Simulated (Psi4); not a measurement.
# doublet [C3H8O2]+ at 4 levels

Wanted: a comparison of 4 runs (UB3LYP/def2-SVP, UBHLYP/def2-SVP, UM06-2X/def2-SVP, UPBE0/def2-SVP) of doublet [C3H8O2]+. 

The results are computed with Psi4 1.11.

## 1. The system as given

The species is [C3H8O2]+ (13 atoms), meant as a doublet with charge +1. As SMILES of the parent species, `COCCO`. Geometry: relaxed at PBE0-D4/def2-TZVP. This is one conformer, not always the lowest. That shape belongs to the parent species and isn't relaxed for this state.

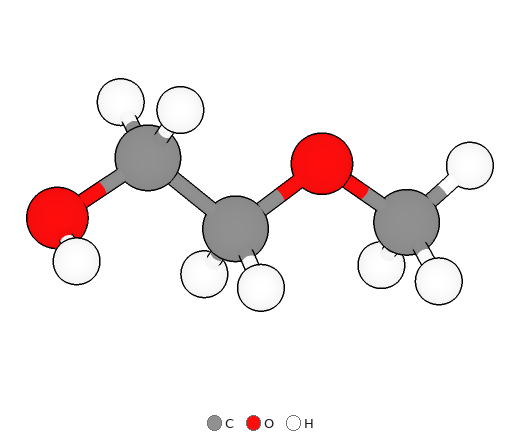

Viewed from a chosen angle; carbon grey, oxygen red, hydrogen white.

## 2. Energy and gradient at UB3LYP/def2-SVP (run 1)

The input, c3h8o2.xyz:

```xyz
13
C3H8O2
C      1.500200     1.121600     0.970800
O      0.162300     0.848100     0.662000
C      0.024000    -0.208700    -0.245700
C     -1.449900    -0.403900    -0.532700
O     -1.668200    -1.449700    -1.452500
H      1.513200     1.951300     1.677800
H      1.992500     0.253600     1.431600
H      2.070300     1.406800     0.075800
H      0.451300    -1.136400     0.173800
H      0.558800     0.001400    -1.184200
H     -1.986600    -0.567200     0.410500
H     -1.854700     0.501700    -0.988300
H     -1.427800    -2.279900    -1.033700
```

The input, calc.py:

```python
import psi4

psi4.set_memory('1600 MB')
psi4.set_num_threads(1)
psi4.set_output_file('output.dat', False)

with open('c3h8o2.xyz') as f:
    atoms = ''.join(f.readlines()[2:])
mol = psi4.geometry('1 2\n' + atoms + 'symmetry c1')

options = {'basis': 'def2-SVP', 'reference': 'uks', 'puream': True, 'e_convergence': 1e-09, 'd_convergence': 1e-08, 'scf_type': 'pk', 'dft_radial_points': 99, 'dft_spherical_points': 590, 'maxiter': 200}
psi4.set_options(options)

e = psi4.gradient('b3lyp')
print('gradient / Eh bohr^-1')
print(e.np.round(6))
```

On the command line:

```sh
python calc.py
```

output.dat:

```text
[...]
  Running in c1 symmetry.
[...]
  Nuclear repulsion =  189.566255657449375
[...]
  Multiplicity = 2
[...]
  Nalpha       = 21
  Nbeta        = 20
[...]
    Number of basis functions: 110
[...]
   @UKS iter   1:  -268.75499819751548    3.82601e-02   6.41644e-03 DIIS/ADIIS
[...]
   @UKS iter  22:  -268.99553616636359   -1.59162e-12   8.01608e-09 DIIS
[...]
   @S^2 Observed:                7.538559427E-01
[...]
  @UKS Final Energy:  -268.99553616636359
   => Energetics <=
    Nuclear Repulsion Energy =            189.5662556574493749
    One-Electron Energy =                -731.6395504112156232
    Two-Electron Energy =                 302.2748745646923112
    DFT Exchange-Correlation Energy =     -29.1971159772896272
    Empirical Dispersion Energy =           0.0000000000000000
    VV10 Nonlocal Energy =                  0.0000000000000000
    Total Energy =                       -268.9955361663635927
[...]
 Multipole Moments:
 ------------------------------------------------------------------------------------
     Multipole            Electronic (a.u.)      Nuclear  (a.u.)        Total (a.u.)
 ------------------------------------------------------------------------------------
 L = 1.  Multiply by 2.5417464519 to convert [e a0] to [Debye]
 Dipole X            :         -2.2958288            3.3866269            1.0907981
 Dipole Y            :         -0.7322065            0.4541565           -0.2780500
 Dipole Z            :         -0.9057212            1.4887119            0.5829906
 Magnitude           :                                                    1.2676870
[...]
```

Standard output:

```text
gradient / Eh bohr^-1
[[-0.003162 -0.021614 -0.010691]
 [-0.007354  0.015973  0.001485]
 [ 0.004889  0.001877  0.007021]
 [ 0.02127   0.004848  0.007593]
 [-0.00456  -0.020675 -0.002685]
 [ 0.001023 -0.004671 -0.002294]
 [ 0.000124  0.007943  0.001027]
 [-0.003167  0.000613  0.00751 ]
 [-0.00027   0.002279 -0.004415]
 [-0.011095 -0.001415  0.001387]
 [ 0.002027  0.003436 -0.006731]
 [ 0.001257 -0.004622  0.003464]
 [-0.00098   0.016027 -0.00267 ]]
```

Run time: 68 s. Hardware: 1 thread of Intel Xeon 6975P-C (Granite Rapids), shared host; peak memory 0.57 GiB.

## 3. Energy and forces at UBHLYP/def2-SVP (run 2)

The input, c3h8o2.json:

```json
{
  "schema_name": "qcschema_input",
  "schema_version": 1,
  "molecule": {
    "schema_name": "qcschema_molecule",
    "schema_version": 2,
    "symbols": ["C", "O", "C", "C", "O", "H", "H", "H", "H", "H", "H", "H", "H"],
    "geometry": [2.83496713, 2.11951682, 1.83454612, 0.30670255, 1.60267673, 1.25099869, 0.04535343, -0.39438584, -0.46430571, -2.73991391, -0.76326038, -1.00665711, -3.15244112, -2.73953596, -2.7448272, 2.85953357, 3.68742259, 3.17058249, 3.7652793, 0.47923455, 2.70533192, 3.9123, 2.65846671, 0.14324124, 0.8528334, -2.14748477, 0.3284344, 1.05597896, 0.00264562, -2.23781368, -3.75412992, -1.07185266, 0.77573257, -3.50487504, 0.9480756, -1.86761633, -2.69815096, -4.30838659, -1.9534099],
    "molecular_charge": 1,
    "molecular_multiplicity": 2,
    "fix_symmetry": "c1"
  },
  "driver": "gradient",
  "model": {
    "method": "bhhlyp",
    "basis": "def2-SVP"
  },
  "keywords": {
    "reference": "uks",
    "puream": true,
    "e_convergence": 1e-09,
    "d_convergence": 1e-08,
    "scf_type": "pk",
    "dft_radial_points": 99,
    "dft_spherical_points": 590,
    "maxiter": 200,
    "scf_properties": ["WIBERG_LOWDIN_INDICES", "QUADRUPOLE", "MAYER_INDICES"]
  }
}
```

On the command line:

```sh
psi4 --qcschema c3h8o2.json -n 1 --memory 1600MB
```

stdout:

```text
[...]
  Running in c1 symmetry.
[...]
  Nuclear repulsion =  189.566255744903600
[...]
  Multiplicity = 2
[...]
  Nalpha       = 21
  Nbeta        = 20
[...]
    Number of basis functions: 110
[...]
   @UKS iter   1:  -268.68820617757274   -1.33342e-01   4.84337e-03 DIIS/ADIIS
[...]
   @UKS iter  20:  -268.82903125551968   -9.89075e-12   8.48122e-09 DIIS
[...]
   @S^2 Observed:                7.570335702E-01
[...]
  @UKS Final Energy:  -268.82903125551968
   => Energetics <=
    Nuclear Repulsion Energy =            189.5662557449036001
    One-Electron Energy =                -731.4232917216871783
    Two-Electron Energy =                 291.7248833055315345
    DFT Exchange-Correlation Energy =     -18.6968785842676475
    Empirical Dispersion Energy =           0.0000000000000000
    VV10 Nonlocal Energy =                  0.0000000000000000
    Total Energy =                       -268.8290312555196806
[...]
 Multipole Moments:
 ------------------------------------------------------------------------------------
     Multipole            Electronic (a.u.)      Nuclear  (a.u.)        Total (a.u.)
 ------------------------------------------------------------------------------------
 L = 1.  Multiply by 2.5417464519 to convert [e a0] to [Debye]
 Dipole X            :         -1.2672574            3.3866269            2.1193695
 Dipole Y            :          0.1049632            0.4541565            0.5591198
 Dipole Z            :         -0.1807592            1.4887119            1.3079526
 Magnitude           :                                                    2.5524659
 L = 2.  Multiply by 1.3450342976 to convert [e a0^2] to [Debye ang]
 Quadrupole XX       :       -252.0410785          237.9734223          -14.0676562
 Quadrupole XY       :       -149.4351064          153.3749857            3.9398793
[...]
```

It took 58 s on 1 thread of Intel Xeon 6975P-C (Granite Rapids), shared host; peak memory 0.57 GiB.

## 4. Energy and gradient at UM06-2X/def2-SVP (run 3)

The input, c3h8o2.inp:

```
memory 1600 mb

molecule system {
  1 2
  C      1.500200     1.121600     0.970800
  O      0.162300     0.848100     0.662000
  C      0.024000    -0.208700    -0.245700
  C     -1.449900    -0.403900    -0.532700
  O     -1.668200    -1.449700    -1.452500
  H      1.513200     1.951300     1.677800
  H      1.992500     0.253600     1.431600
  H      2.070300     1.406800     0.075800
  H      0.451300    -1.136400     0.173800
  H      0.558800     0.001400    -1.184200
  H     -1.986600    -0.567200     0.410500
  H     -1.854700     0.501700    -0.988300
  H     -1.427800    -2.279900    -1.033700
  symmetry c1
}

set basis def2-SVP
set reference uks
set puream true
set e_convergence 1e-09
set d_convergence 1e-08
set scf_type pk
set dft_radial_points 99
set dft_spherical_points 590
set maxiter 200

result, w = gradient('m06-2x', return_wfn=True)
oeprop(w, 'LOWDIN_CHARGES', 'MULLIKEN_CHARGES', 'WIBERG_LOWDIN_INDICES')
print_variables()
```

On the command line:

```sh
psi4 c3h8o2.inp c3h8o2.out -n 1
```

c3h8o2.out:

```text
[...]
  Running in c1 symmetry.
[...]
  Nuclear repulsion =  189.566255657449375
[...]
  Multiplicity = 2
[...]
  Nalpha       = 21
  Nbeta        = 20
[...]
    Number of basis functions: 110
[...]
   @UKS iter   1:  -268.71139871817246   -2.25340e-02   4.85885e-03 ADIIS/DIIS
[...]
   @UKS iter  23:  -268.84847064928050   -4.60432e-12   5.18289e-09 DIIS
[...]
   @S^2 Observed:                7.547217574E-01
[...]
  @UKS Final Energy:  -268.84847064928050
   => Energetics <=
    Nuclear Repulsion Energy =            189.5662556574493749
    One-Electron Energy =                -731.4238453225439116
    Two-Electron Energy =                 290.3338368540537431
    DFT Exchange-Correlation Energy =     -17.3247178382396392
    Empirical Dispersion Energy =           0.0000000000000000
    VV10 Nonlocal Energy =                  0.0000000000000000
    Total Energy =                       -268.8484706492804435
[...]
 Multipole Moments:
 ------------------------------------------------------------------------------------
     Multipole            Electronic (a.u.)      Nuclear  (a.u.)        Total (a.u.)
 ------------------------------------------------------------------------------------
 L = 1.  Multiply by 2.5417464519 to convert [e a0] to [Debye]
 Dipole X            :         -1.2720110            3.3866269            2.1146159
 Dipole Y            :          0.0495612            0.4541565            0.5037178
 Dipole Z            :         -0.2360759            1.4887119            1.2526360
 Magnitude           :                                                    2.5088701
[...]
```

Wall time 2.2 min (1 thread of Intel Xeon 6975P-C (Granite Rapids), shared host); peak memory 0.57 GiB.

## 5. Energy and gradient at UPBE0/def2-SVP (run 4)

c3h8o2.xyz is that of step 2.

The input, calc.py:

```python
import psi4

psi4.set_memory('1600 MB')
psi4.set_num_threads(1)
psi4.set_output_file('run.log', False)

with open('c3h8o2.xyz') as f:
    atoms = ''.join(f.readlines()[2:])
m = psi4.geometry('1 2\n' + atoms + 'symmetry c1\nno_reorient\nno_com')

psi4.set_options({
    'basis': 'def2-SVP',
    'reference': 'uks',
    'puream': True,
    'e_convergence': 1e-09,
    'd_convergence': 1e-08,
    'scf_type': 'pk',
    'dft_radial_points': 99,
    'dft_spherical_points': 590,
    'maxiter': 200,
})

E, wfn = psi4.gradient("PBE0", return_wfn=True)
psi4.oeprop(wfn, "MULLIKEN_CHARGES", "LOWDIN_CHARGES", "WIBERG_LOWDIN_INDICES", title="PBE0")
print('gradient / Eh bohr^-1')
print(E.np.round(6))
print(f'energy = {wfn.energy():.10f} Eh')
```

On the command line:

```sh
python calc.py
```

run.log:

```text
[...]
  Running in c1 symmetry.
[...]
  Nuclear repulsion =  189.566255657449375
[...]
  Multiplicity = 2
[...]
  Nalpha       = 21
  Nbeta        = 20
[...]
    Number of basis functions: 110
[...]
   @UKS iter   1:  -268.49592751607776    5.92958e-03   5.78296e-03 ADIIS/DIIS
[...]
   @UKS iter  20:  -268.68644659691233   -1.19371e-12   2.15367e-09 DIIS
[...]
   @S^2 Observed:                7.539817687E-01
[...]
  @UKS Final Energy:  -268.68644659691233
   => Energetics <=
    Nuclear Repulsion Energy =            189.5662556574493749
    One-Electron Energy =                -731.6190541630685402
    Two-Electron Energy =                 300.5201526487769002
    DFT Exchange-Correlation Energy =     -27.1538007400700820
    Empirical Dispersion Energy =           0.0000000000000000
    VV10 Nonlocal Energy =                  0.0000000000000000
    Total Energy =                       -268.6864465969123899
[...]
 Multipole Moments:
 ------------------------------------------------------------------------------------
     Multipole            Electronic (a.u.)      Nuclear  (a.u.)        Total (a.u.)
 ------------------------------------------------------------------------------------
 L = 1.  Multiply by 2.5417464519 to convert [e a0] to [Debye]
 Dipole X            :         20.0970519          -19.4346994            0.6623525
 Dipole Y            :          2.8101885           -3.0755293           -0.2653408
 Dipole Z            :          9.1168680           -8.7046455            0.4122225
 Magnitude           :                                                    0.8240413
[...]
```

Standard output:

```text
gradient / Eh bohr^-1
[[ 0.001252 -0.011783 -0.017897]
 [-0.017912  0.011035  0.019468]
 [ 0.02138  -0.000993 -0.014102]
 [ 0.008029  0.00624   0.028717]
 [-0.004571 -0.018243 -0.014546]
 [ 0.001321 -0.002838 -0.00374 ]
 [-0.002094  0.006638 -0.000594]
 [ 0.000192  0.001899  0.007028]
 [-0.01292   0.000613 -0.002566]
 [-0.001707 -0.003626  0.005832]
 [ 0.003081  0.004039 -0.007422]
 [ 0.003238 -0.004311  0.001412]
 [ 0.000712  0.011327 -0.001592]]
energy = -268.6864465969 Eh
```

It took 62 s on 1 thread of Intel Xeon 6975P-C (Granite Rapids), shared host; peak memory 0.57 GiB.

## 6. The series

```csv
run,level,energy (Eh),HOMO energy (eV),LUMO energy (eV),⟨S²⟩,wall time
1,UB3LYP/def2-SVP,-268.995536,-13.09,-12.10,0.754,68 s
2,UBHLYP/def2-SVP,-268.829031,-14.29,-10.86,0.757,58 s
3,UM06-2X/def2-SVP,-268.848471,-14.30,-11.35,0.755,2.2 min
4,UPBE0/def2-SVP,-268.686447,-13.15,-11.96,0.754,62 s
```

## 7. Results

| quantity | value |
| --- | --- |
| run 4: total energy | -268.68645 Eh |
| run 4: HOMO energy (highest over α and β) | -13.15 eV |
| run 4: LUMO energy (lowest over α and β) | -11.96 eV |
| run 4: ⟨S²⟩ | 0.754 |
| run 4: largest force on an atom | 1.567 eV/Å |

**Reading.** Totals of different functionals can't be ranked against each other. All runs together took 5.3 min, the longest 2.2 min.
